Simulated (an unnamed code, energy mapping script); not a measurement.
# VS in a distorted zinc-blende structure: energy mapping under PBE+U (1.06 eV)

Wanted: the magnetic order of VS in a distorted zinc-blende structure, its couplings and an estimate of its ordering temperature, by PBE+U (1.06 eV).

Main program and level: unnamed code; PBE with U = 1.06 eV on V d, ortho-atomic projectors; plane waves, U on orthogonalised atomic orbitals unless named otherwise, collinear spin, no spin–orbit coupling.

### 1. Starting point

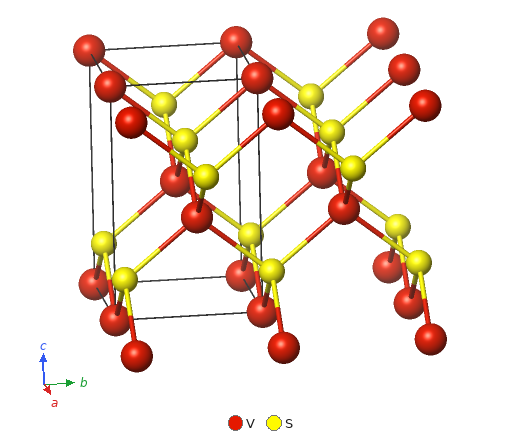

Start, viewed slightly off an axis; vanadium red, sulfur yellow. 2×2×1 cells are drawn. This picture shows the conventional cell, with its axes. Some periodic images of atoms are drawn too.

This cell was built for the study (zincblende prototype, lattice guessed from radii), not taken from an experiment; the compound need not form in this structure.

The cell was relaxed beforehand in the unnamed code under PBEsol with U = 3.2 eV on V d, ortho-atomic projectors, from parallel moments.

The U corrects the self-interaction that lets semilocal functionals spread d and f electrons too far. Its value here is typed, not computed.

### 2. A first run with parallel moments

One run in the crystal's own cell, under PBE with U = 2.56 eV on V d, ortho-atomic projectors, shows which elements keep a moment. Transition or f elements with 0.3 μB or more enter the spin model; moments induced on other atoms do not.

input.yaml

```yaml
crystal:
  lattice:
    - [0.0, 2.640361663, 3.031390373]
    - [2.639190453, 0.0, 3.031390373]
    - [2.639190453, 2.640361663, 0.0]
  atoms:
    - { symbol: V, position: [0.0, 0.0, 0.0], spin: 2.0 }
    - { symbol: S, position: [0.25, 0.25, 0.25] }
magnetization:
  spin_polarized: true
kpoints:
  mp_grid: { grid: [8, 8, 8] }
hamiltonian:
  xc: pbe
  hubbard:
    sites: [{ species: V, l: d, u_eff: 2.56 }]
    projectors: ortho-atomic
scf:
  occupations: { method: fermi_dirac, width: 0.05 }
output:
  eigenvalues: true
```

Command:

```
$ dft run input.yaml --threads 4 --pin off --max-ram 8192MiB --backend cpu --events-out ev --progress --plain --runs-dir out
```

Numbers of over 12 decimals in the logs are rounded to 6 here.

What it wrote:

```text
Engine: dft, aarch64-unknown-linux-gnu
Pseudopotentials: kind: paw
Pseudopotential: V, paw, valence charge 13, recommended cutoff 420 eV (normal), V.paw
Pseudopotential: S, paw, valence charge 6, recommended cutoff 420 eV (normal), S.paw
Functional definition: PBE
  parameter kappa = 0.804
  parameter beta = 0.066725
  exchange = pbe_x(kappa = kappa, mu = beta*pi^2/3)
  correlation = pbe_c(beta = beta)
Crystal: 2 atoms, lattice volume = 42.248 Å³
Basis set: ecut = 420 eV, 815 PW (Γ)
Bands: 15, of which v1, the nominal top of the filled ones, is band 10 counted from 1 (9 counted from 0)
Symmetry: 4 space group operations
Space group: F222 (ITA 22), of the structure as read, at distance tolerance 3.5e-5 Å
Magnetic group: BNS 22.45 (UNI 143), of the structure as read, at distance tolerance 3.5e-5 Å
k-points: 95 of 512 (time reversal used)
Non-local potential: V, projectors of the file, l = 0: 3, l = 1: 2, l = 2: 3, l = 3: 1
Non-local potential: S, projectors of the file, l = 0: 2, l = 1: 2, l = 2: 2
PAW form: soft (Blöchl's): semilocal exchange-correlation on the pseudo side does not see the compensation charge
PAW one-centre angular grid: V, 590 points (default); XC on 64 Gauss nodes
PAW one-centre angular grid: S, 110 points (default); XC on 64 Gauss nodes
Initial density: superposition of atomic densities (chi_scale 0.1, normalization cell, long waves kept (reshape's long-wave potential 0.00 eV rms))
Starting moments: Σ|m| = 2 μB on 1 of 2 sites
Initial wavefunctions: pseudopotential atomic-orbital guess
Functional: x = pbe(κ = 0.804, μ = 0.219515), c = pbe(β = 0.066725)
SCF iter   1: F=—  HF=-3813.703721 eV  |F-HF|=—  |Δ(HF+E_count)|=         —  Δρ=8.14e-2 (↑8.14e-2 ↓2.20e-2)  dr2=3.53e0  dr2_m=7.33e-1  M=3.000 μB ∫|m|=3.282 μB  β_m=1.00  ethr=3.10e-3  ⟨swp⟩=4.9  Hψ=14279  notcnv=0
preconditioner: auto → Kerker (q_TF=auto, 2.388 Å⁻¹)  [metal: Δε(μ)=0.041 eV  Ē_g=7.901 eV  σ=0.050 eV  W_gap=0.20  n_scr=14 (ndim 8)  ℏωp=18.9 eV  f_vac=0.000  D(μ)=1.22/eV (n_scr^D=10)]
spin=Collinear: Kerker preconditioning applied to the charge; magnetization (m = ρ↑ − ρ↓) channel mixes plain (no charge-response kernel on spin).
SCF iter   2: F=—  HF=-3813.580542 eV  |F-HF|=—  |Δ(HF+E_count)|=   1.23e-1  Δρ=2.02e-2 (↑2.02e-2 ↓1.78e-2)  dr2=7.57e-1  dr2_m=1.34e-2  M=3.000 μB ∫|m|=3.356 μB  β_m=1.00  ethr=3.10e-3  ⟨swp⟩=2.3  Hψ=6775  notcnv=0  defer=131
SCF iter   3: F=—  HF=-3813.704517 eV  |F-HF|=—  |Δ(HF+E_count)|=   1.24e-1  Δρ=1.35e-2 (↑1.35e-2 ↓8.89e-3)  dr2=1.94e-1  dr2_m=1.05e-2  M=3.000 μB ∫|m|=3.331 μB  β_m=0.30  ethr=3.10e-3  ⟨swp⟩=2.0  Hψ=3887  notcnv=0  defer=131
[...]
SCF iter  16: F=—  HF=-3813.957044 eV  |F-HF|=—  |Δ(HF+E_count)|=   9.10e-6  Δρ=4.74e-5 (↑4.74e-5 ↓1.40e-5)  dr2=1.11e-6  dr2_m=2.01e-7  M=3.000 μB ∫|m|=3.257 μB  β_m=0.97  ethr=2.71e-8  ⟨swp⟩=2.5  Hψ=4450  notcnv=0  defer=128
SCF iter  17: F=-3813.957045 eV  HF=-3813.957045 eV  |F-HF|=4.01e-8  |Δ(HF+E_count)|=   1.36e-6  Δρ=7.46e-6 (↑7.46e-6 ↓3.43e-6)  dr2=4.48e-8  dr2_m=4.34e-9  M=3.000 μB ∫|m|=3.257 μB  ethr=5.26e-10  ⟨swp⟩=3.9  Hψ=9981  notcnv=0
SCF 1 converged in 17 iterations: F = -3813.957045 eV  dr2 = 4.48e-8
[...]
Symmetry: 2 space group operations
k-points: 150 of 512 (time reversal used)
[...]
Starting moments: Σ|m| = 2 μB on 1 of 2 sites; this step starts from the density that it was given
[...]
spin=Collinear: Kerker preconditioning applied to the charge; magnetization (m = ρ↑ − ρ↓) channel mixes plain (no charge-response kernel on spin).
[...]
SCF 2 converged in 4 iterations: F = -3813.957045 eV  dr2 = 6.53e-9
an SCF along what the orbitals of the run's state read of its open shells (or to have them read: on a GPU, or by another smearing), with 2 of the crystal's symmetry operations given up (150 k-points in place of 95), reached no lower state that the run goes on to. This is no proof of a minimum
SCF converged after 17 iterations
Magnetization: 3.0000 μB (11.0000 up, 8.0000 down)
Absolute magnetization: 3.2575 μB (∫|ρ↑−ρ↓|, with the PAW one-centre terms)
Spin contamination: 0.0530 ħ² per cell (⟨S²⟩ above its minimum at these occupations)
Per-site moments (μB) at R_I (Å): [(2.408775, 0.991849), (-0.103554, 0.991849)]
Free energy (F): -3813.957045 eV
Harris-Foulkes:  -3813.957045 eV  (|F-HF|=4.01e-8)
Internal energy: -3813.953416 eV  (E = F + TS)
E sigma→0 (E₀):  -3813.955231 eV
Entropy (-TS):   -0.003630 eV (-1.815 meV/atom)
Fermi energy:    8.614974 eV
--- Per-component energies (eV) ---
  E_band       = -252.602334
  E_kinetic    = 442.012819
  E_local      = -1603.767626  (includes V_loc(G=0)·N_el)
  E_nonlocal   = -11.341147
  E_hartree    = 690.776190
  E_xc         = -226.085407
  E_vxc        = -250.748019  (∫ρ·V_xc dr)
  E_hubbard    = 1.303531  (on-site DFT+U / exact-exchange correction)
  E_vhub       = -2.163502  (the Hubbard potential's part of the band-sum identity)
  E_paw        = -1716.966840  (= ΣΔE_a)
  E_vpaw       = -208.145758  (= ΣTr[D̂ρ^β])
  E_aug_tail   = 0.000273  (compensation charges beyond the density's cutoff)
  E_ewald      = -1389.885207
  E_smearing   = -0.003630  (= −TS)
  E_closure    = -0.000000  (closes the sum)
  Σ components = -3813.957045   (vs F -3813.957045, Δ=0.00e0)
--- Band table (eV; the first three rows and the last of 190) ---
  k-point 0 ↑: bands = [... 6 lower, 4.4081, 4.4085, 5.8070, 6.6440, 9.5784, 9.9550, 11.2392, 11.2397, ... 1 higher]
  k-point 1 ↑: bands = [... 6 lower, 4.1606, 4.4528, 5.8499, 6.6214, 9.5218, 10.1933, 11.0217, 11.0611, ... 1 higher]
  k-point 2 ↑: bands = [... 6 lower, 3.8843, 4.5386, 6.0322, 6.6321, 8.7966, 10.2587, 10.6245, 11.4006, ... 1 higher]
  k-point 94 ↓: bands = [... 6 lower, 5.2111, 5.2113, 9.2051, 10.6556, 11.0090, 11.0092, 12.2197, 14.7235, ... 1 higher]
Occupation matrices written to <dir>
```

It took 15 s on 4 threads of Arm Neoverse V1, shared host; peak memory 0.77 GiB; 56 s of CPU time.

Spin moment in the sphere by atom:

```csv
atom,spin moment in the sphere (μB)
V1,2.41
S2,-0.10
```

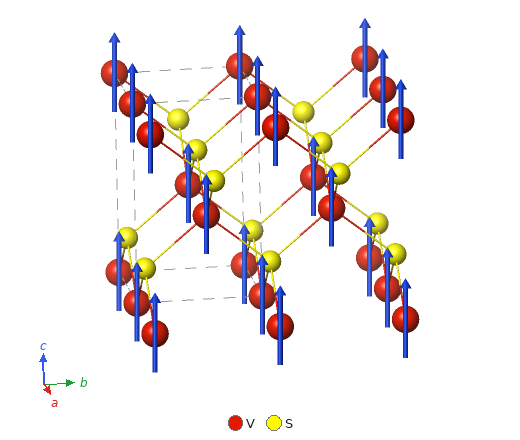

Spin moment in the sphere as arrows, the longest 2.41 μB. Up and down stand for the sign. Arrows give size and sign along the axis of quantisation, drawn up and down the page. 2×2×1 conventional cells are drawn. Some periodic images of atoms are drawn too.

The run ends ferromagnetic; V carries the moments.

### 3. Seed run in the crystal's own cell

A corrected shell can settle in several orbital fillings. One parallel run, with an occupation width a fifth wider than the orders use, therefore is to supply the occupation matrices. All orders start from them.

input.yaml, the sections that differ from step 2:

```yaml
kpoints:
  mp_grid: { grid: [10, 10, 10] }
hamiltonian:
  xc: pbe
  hubbard:
    sites: [{ species: V, l: d, u_eff: 1.06 }]
    projectors: ortho-atomic
scf:
  occupations: { method: fermi_dirac, width: 0.06 }
# crystal, magnetization, output: as in step 2
```

What it wrote:

```text
[...]
Crystal: 2 atoms, lattice volume = 42.248 Å³
Basis set: ecut = 420 eV, 815 PW (Γ)
Bands: 15, of which v1, the nominal top of the filled ones, is band 10 counted from 1 (9 counted from 0)
Symmetry: 4 space group operations
[...]
k-points: 171 of 1000 (time reversal used)
[...]
Starting moments: Σ|m| = 2 μB on 1 of 2 sites
[...]
SCF iter   1: F=—  HF=-3815.003651 eV  |F-HF|=—  |Δ(HF+E_count)|=         —  Δρ=8.00e-2 (↑8.00e-2 ↓2.22e-2)  dr2=4.05e0  dr2_m=6.07e-1  M=2.965 μB ∫|m|=3.154 μB  β_m=1.00  ethr=3.10e-3  ⟨swp⟩=4.9  Hψ=25647  notcnv=0
[...]
SCF iter  10: F=—  HF=-3814.817153 eV  |F-HF|=—  |Δ(HF+E_count)|=   1.31e-3  Δρ=3.63e-4 (↑3.63e-4 ↓6.92e-5)  dr2=2.10e-5  dr2_m=9.79e-6  M=2.992 μB ∫|m|=3.230 μB  β_m=0.30  ethr=2.79e-7  ⟨swp⟩=2.1  Hψ=7759  notcnv=0  defer=47
[...]
spin-set hold released at iteration 10 (settled: charge residual and site-moment steps within their bounds): the magnetisation degrees of freedom join the quasi-Newton model from the next iteration; the mixer history was flushed
SCF iter  11: F=—  HF=-3814.817950 eV  |F-HF|=—  |Δ(HF+E_count)|=   7.97e-4  Δρ=4.46e-4 (↑4.46e-4 ↓5.07e-5)  dr2=2.62e-5  dr2_m=1.70e-5  M=2.992 μB ∫|m|=3.229 μB  β_m=0.65  ethr=1.10e-7  ⟨swp⟩=1.7  Hψ=6173  notcnv=0  defer=47
[...]
SCF iter  16: F=-3814.819129 eV  HF=-3814.819129 eV  |F-HF|=2.52e-9  |Δ(HF+E_count)|=   7.34e-8  Δρ=4.21e-6 (↑4.21e-6 ↓1.50e-6)  dr2=9.93e-9  dr2_m=2.06e-9  M=2.990 μB ∫|m|=3.224 μB  ethr=5.26e-10  ⟨swp⟩=2.9  Hψ=11129  notcnv=0
SCF 1 converged in 16 iterations: F = -3814.819129 eV  dr2 = 9.93e-9
[...]
SCF converged after 16 iterations
Magnetization: 2.9905 μB (10.9952 up, 8.0048 down)
Absolute magnetization: 3.2239 μB (∫|ρ↑−ρ↓|, with the PAW one-centre terms)
[...]
Per-site moments (μB) at R_I (Å): [(2.356051, 0.991849), (-0.093125, 0.991849)]
Free energy (F): -3814.819129 eV
[...]
Internal energy: -3814.802096 eV  (E = F + TS)
E sigma→0 (E₀):  -3814.810613 eV
Entropy (-TS):   -0.017033 eV (-8.517 meV/atom)
Fermi energy:    8.654721 eV
[...]
--- Band table (eV; the first three rows and the last of 342) ---
  k-point 0 ↑: bands = [... 6 lower, 4.1982, 4.1988, 6.6467, 7.2585, 9.5404, 10.2855, 10.9484, 10.9491, ... 1 higher]
  k-point 1 ↑: bands = [... 6 lower, 4.0765, 4.2359, 6.6644, 7.2299, 9.6902, 10.2321, 10.8376, 10.8437, ... 1 higher]
  k-point 2 ↑: bands = [... 6 lower, 3.9807, 4.3307, 6.7424, 7.1803, 9.3191, 10.3433, 10.5446, 11.0012, ... 1 higher]
  k-point 170 ↓: bands = [... 6 lower, 5.1298, 5.1300, 8.6532, 10.1144, 10.5730, 10.5731, 11.3608, 14.3579, ... 1 higher]
Occupation matrices written to <dir>
```

It took 9.4 s on 4 threads; peak memory 0.54 GiB.

This step gave:

- final state: ferromagnetic
- electrons in the corrected shells: 3.786 e
- largest moment: 2.356 μB

### 4. Run 1 (parallel; cell A, 4 atoms)

Each cell gets its own parallel run on the same mesh, so that most of the mesh error cancels in the differences.

input.yaml

```yaml
crystal:
  lattice:
    - [-2.639190453, 2.640361663, 0.0]
    - [-2.639190453, 0.0, -3.031390373]
    - [-5.278380906, -2.640361663, 3.031390373]
  atoms:
    - { symbol: V, position: [0.0, 0.0, 0.0], spin: 2.0 }
    - { symbol: V, position: [0.5, 0.5, 0.5], spin: 2.0 }
    - { symbol: S, position: [0.375, 0.375, 0.875] }
    - { symbol: S, position: [0.875, 0.875, 0.375] }
magnetization:
  spin_polarized: true
kpoints:
  mp_grid: { grid: [10, 9, 5] }
hamiltonian:
  xc: pbe
  hubbard:
    sites:
      - { species: V, l: d, u_eff: 1.06 }
      - { site: 0, l: d, u_eff: 1.06, starting_ns: [{ spin: up, occupation_matrix: v1_major }, { spin: down, occupation_matrix: v1_minor }] }
      - { site: 1, l: d, u_eff: 1.06, starting_ns: [{ spin: up, occupation_matrix: v1_major }, { spin: down, occupation_matrix: v1_minor }] }
    projectors: ortho-atomic
    occupation_matrices:
      v1_major:
        matrix:
          - [0.896, 0.0, 0.0, 0.0, 0.0]
          - [0.0, 0.476, 0.0, 0.0, 0.0]
          - [0.0, 0.0, 0.475, 0.0, 0.0]
          - [0.0, 0.0, 0.0, 0.915, 0.0]
          - [0.0, 0.0, 0.0, 0.0, 0.632]
      v1_minor:
        matrix:
          - [0.043, 0.0, 0.0, 0.0, 0.0]
          - [0.0, 0.113, 0.0, 0.0, 0.0]
          - [0.0, 0.0, 0.113, 0.0, 0.0]
          - [0.0, 0.0, 0.0, 0.037, 0.0]
          - [0.0, 0.0, 0.0, 0.0, 0.085]
scf:
  occupations: { method: fermi_dirac, width: 0.05 }
output:
  eigenvalues: true
  write_density: true
  write_potential: true
  elf: true
  volumetric_format: npy
```

What it wrote:

```text
[...]
Crystal: 4 atoms, lattice volume = 84.496 Å³
Basis set: ecut = 420 eV, 1649 PW (Γ)
Bands: 26, of which v1, the nominal top of the filled ones, is band 19 counted from 1 (18 counted from 0)
Symmetry: 2 space group operations
[...]
k-points: 226 of 450 (time reversal used)
[...]
Starting moments: Σ|m| = 4 μB on 2 of 4 sites
[...]
SCF iter   1: F=—  HF=-7630.348042 eV  |F-HF|=—  |Δ(HF+E_count)|=         —  Δρ=8.36e-2 (↑8.36e-2 ↓2.22e-2)  dr2=8.53e0  dr2_m=1.36e0  M=5.982 μB ∫|m|=6.392 μB  β_m=1.00  ethr=3.10e-3  ⟨swp⟩=5.4  Hψ=45749  notcnv=0
[...]
SCF iter  14: F=-7629.632431 eV  HF=-7629.632431 eV  |F-HF|=7.78e-10  |Δ(HF+E_count)|=   3.93e-8  Δρ=1.47e-6 (↑1.47e-6 ↓9.32e-7)  dr2=3.25e-9  dr2_m=2.35e-10  M=5.987 μB ∫|m|=6.453 μB  ethr=2.63e-10  ⟨swp⟩=2.7  Hψ=27960  notcnv=0
SCF 1 converged in 14 iterations: F = -7629.632431 eV  dr2 = 3.25e-9
[...]
SCF converged after 14 iterations
Magnetization: 5.9866 μB (21.9933 up, 16.0067 down)
Absolute magnetization: 6.4540 μB (∫|ρ↑−ρ↓|, with the PAW one-centre terms)
[...]
Per-site moments (μB) at R_I (Å): [(2.357906, 0.991849), (2.357906, 0.991849), (-0.093287, 0.991849), (-0.093287, 0.991849)]
Free energy (F): -7629.632431 eV
[...]
Internal energy: -7629.607937 eV  (E = F + TS)
E sigma→0 (E₀):  -7629.620184 eV
Entropy (-TS):   -0.024494 eV (-6.124 meV/atom)
Fermi energy:    8.661482 eV
[...]
--- Specified on-site occupations, and those of the state reported ---
  electrons in the specified blocks: 7.5700 specified, 7.5712 found
  site 0 (l=d) ↑: largest change of an orbital's occupation 0.0048; electrons 3.3940 specified, 3.3963 found; spectral distance 0.0048
[...]
site 0 (l=d) ↓: largest change of an orbital's occupation 0.0010; electrons 0.3910 specified, 0.3893 found; spectral distance 0.0011
[...]
--- Band table (eV; the first three rows and the last of 452) ---
  k-point 0 ↑: bands = [... 15 lower, 4.5399, 6.6458, 7.2182, 7.2626, 7.3064, 8.0206, 9.3072, 9.5399, ... 3 higher]
  k-point 1 ↑: bands = [... 15 lower, 4.5145, 6.6636, 7.1252, 7.2341, 7.2558, 8.1679, 9.5258, 9.6894, ... 3 higher]
  k-point 2 ↑: bands = [... 15 lower, 4.4391, 6.7418, 6.9130, 7.1846, 7.1853, 8.6564, 9.3175, 9.9739, ... 3 higher]
  k-point 225 ↓: bands = [... 15 lower, 4.8881, 8.9255, 9.8379, 10.2784, 10.5674, 10.7705, 10.8087, 11.1571, ... 3 higher]
Occupation matrices written to <dir>
```

The job ended after 43 s (4 threads; peak memory 1.1 GiB).

Spin moment in the sphere by atom:

```csv
atom,spin moment in the sphere (μB)
V1,2.36
V2,2.36
S3,-0.09
S4,-0.09
```

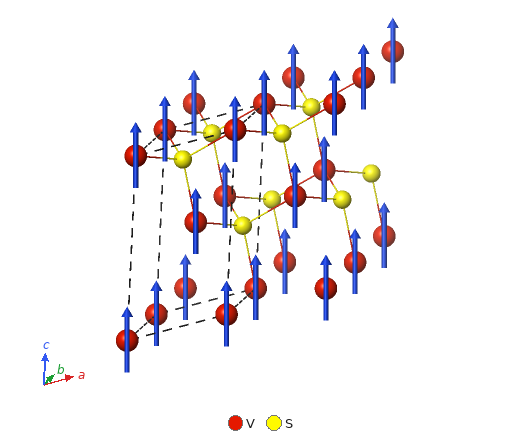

Spin moment in the sphere as arrows, the longest 2.36 μB. Up and down stand for the sign. Arrows give size and sign along the axis of quantisation, drawn up and down the page. Bonds to atoms that aren't drawn are left out. 2×2×1 cells are drawn. Some periodic images of atoms are drawn too.

The run ends ferromagnetic.

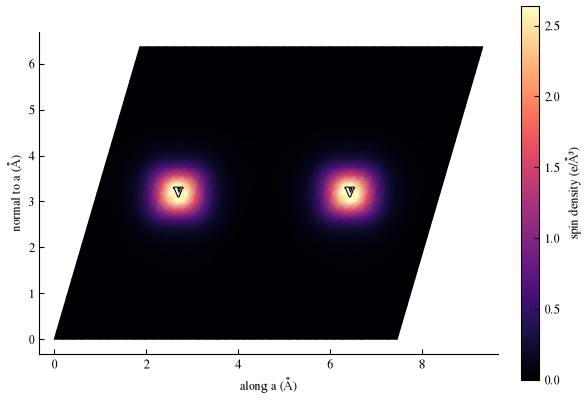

Spin density in the ac plane at fractional y = 0.000, with atoms of V within 0.2 Å of it. The map starts off the cell's origin, so that atoms lie inside it.

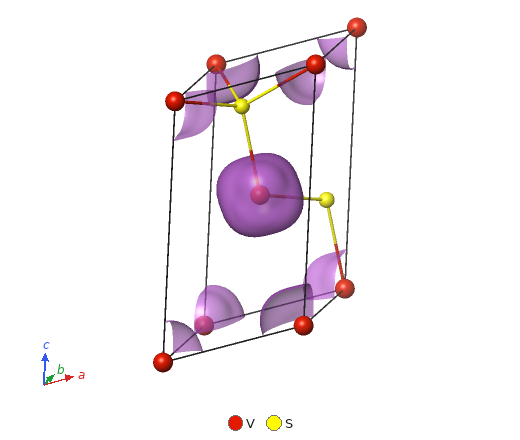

Surface of spin density = 0.12 e/Å³, which holds about 70 % of the integral of its size. Bonds to atoms that aren't drawn are left out.

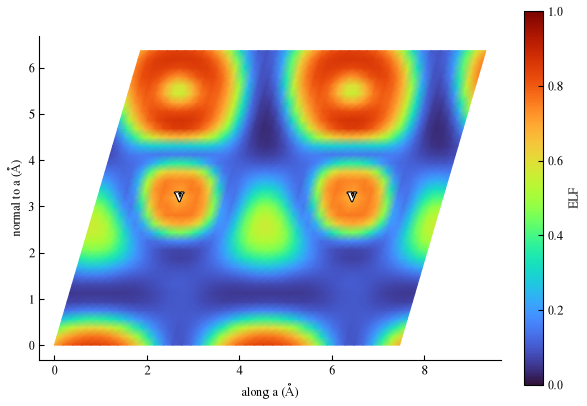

ELF in the ac plane at fractional y = 0.000, with atoms of V within 0.2 Å of it. It is the smooth field of the valence electrons, not physical close to the nuclei. The map starts off the cell's origin, so that atoms lie inside it.

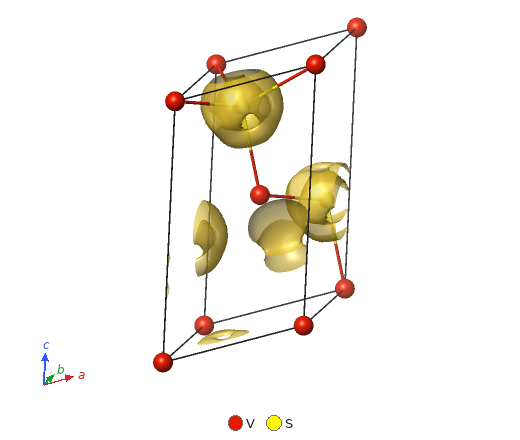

Surface of ELF = 0.81. Bonds to atoms that aren't drawn are left out.

[end of part 1 of 3]

[Logs and program files are shortened in this print: banners, set-up blocks, solver, clock and traceback lines can be left out without a mark of their own.]

[Logs are printed without paths, hosts, clocks, repeated set-up lines and the standing remarks that a program may print on its own settings, such as how far it seeks lower states.]

[Hosts, paths, dates, database ids (printed as entryN), source tags and the programs' standing remarks are cut or masked in the printed files.]

[Where a cell is said to come from a database of computed structures, the database is the Materials Project.]
